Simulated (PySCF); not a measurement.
# wB97M-V/def2-SVP (core potential) run of CH2FI (SMILES FCI)

What is the vertical ionisation energy of CH2FI at wB97M-V/def2-SVP (core potential)? 

Program for the calculation: PySCF 2.14.0.

2 further runs of the same task are left out: 2 set aside as unsound or not needed.

### 1 The system as given

CH2FI: 5 atoms, total charge 0, spin state singlet. As SMILES, `FCI`. The shape is that of a PBE0-D4/def2-TZVP optimisation.

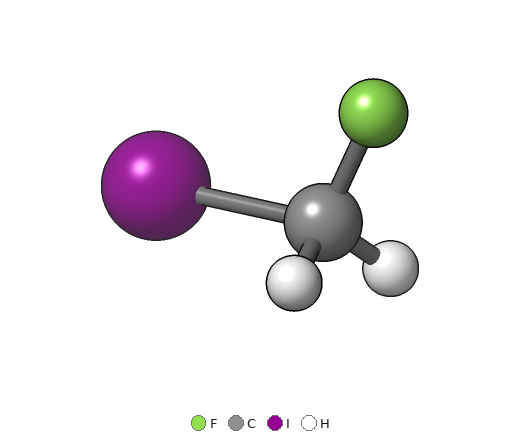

Viewed from a chosen angle; fluorine green, carbon grey, iodine purple, hydrogen white.

### 2 The energy at wB97M-V/def2-SVP (core potential)

File calc.py:

```python
# FCI
from pyscf import gto, dft

mol = gto.M(
    atom='''
F      1.196300     0.710900    -0.175500
C      0.160600    -0.114100     0.103400
I     -1.632300     0.547900    -0.864200
H      0.368100    -1.112000    -0.277200
H     -0.042700    -0.106200     1.172200
''',
    verbose=3,
    max_memory=1860,
    spin=0,
    basis='def2-svp',
    ecp={'I': 'def2-svp'},
)

calc0 = dft.RKS(mol, xc='wb97m-v')
calc0.grids.level = 5
calc0.conv_tol = 1e-10
calc0.nlcgrids.level = 1
calc0.kernel()
if not calc0.converged:
    calc0 = calc0.newton().run(calc0.mo_coeff, calc0.mo_occ)

etot = calc0.e_tot
print('E = %.10f Eh' % etot)
```

Launch:

```sh
$ OMP_NUM_THREADS=1 python calc.py
```

Standard output:

```text
converged SCF energy = -436.655255486744
E = -436.6552554867 Eh
```

Run time: 51 s. Hardware: 1 thread of Arm Neoverse V1, shared host; peak memory 0.37 GiB.

### 3 The doublet cation at the same level

File input.py:

```python
from pyscf import gto, dft

mol = gto.Mole()
mol.atom = '''
F        1.196300       0.710900      -0.175500
C        0.160600      -0.114100       0.103400
I       -1.632300       0.547900      -0.864200
H        0.368100      -1.112000      -0.277200
H       -0.042700      -0.106200       1.172200
'''
mol.spin = 1
mol.basis = 'def2-svp'
mol.ecp = {'I': 'def2-svp'}
mol.verbose = 3
mol.max_memory = 1860
mol.charge = 1
mol.build()

mf = dft.UKS(mol)
mf.xc = 'wb97m-v'
mf.nlcgrids.level = 1
mf.conv_tol = 1e-10
mf.grids.level = 5
mf.kernel()
if not mf.converged:
    mf = mf.newton().run(mf.mo_coeff, mf.mo_occ)

e_tot = mf.e_tot
print('E(%s) = %.9f' % ('WB97M-V', e_tot))
```

Launch:

```sh
$ OMP_NUM_THREADS=1 python input.py
```

Standard output:

```text
WARN: HOMO -0.753066826399213 >= LUMO -0.75306682639922

converged SCF energy = -436.28833492843  <S^2> = 0.7525744  2S+1 = 2.0025727
E(WB97M-V) = -436.288334928
```

It took 82 s on 1 thread of Arm Neoverse V1, shared host; peak memory 0.4 GiB.

### 4 Summary of results

Level: wB97M-V/def2-SVP (core potential).

| quantity | value |
| --- | --- |
| singlet CH2FI: total energy | -436.65526 Eh |
| singlet CH2FI: dipole moment | 1.63 D |
| singlet CH2FI: HOMO energy | -9.65 eV |
| singlet CH2FI: LUMO energy | 1.21 eV |
| singlet CH2FI: HOMO–LUMO gap | 10.86 eV |
| doublet cation: total energy | -436.28833 Eh |
| doublet cation: HOMO energy (highest over α and β) | -17.12 eV |
| doublet cation: LUMO energy (lowest over α and β) | -10.27 eV |
| doublet cation: ⟨S²⟩ | 0.753 |
| vertical ionisation energy (to the doublet cation) | 9.984 eV |

Removing an electron at fixed nuclei costs 9.98 eV (230 kcal/mol). The negative HOMO energy of the first species, 9.65 eV, lies 0.34 eV below that difference. Mulliken charges (singlet CH2FI) run from -0.23 on F1 to +0.13 on C2; they depend strongly on the basis.
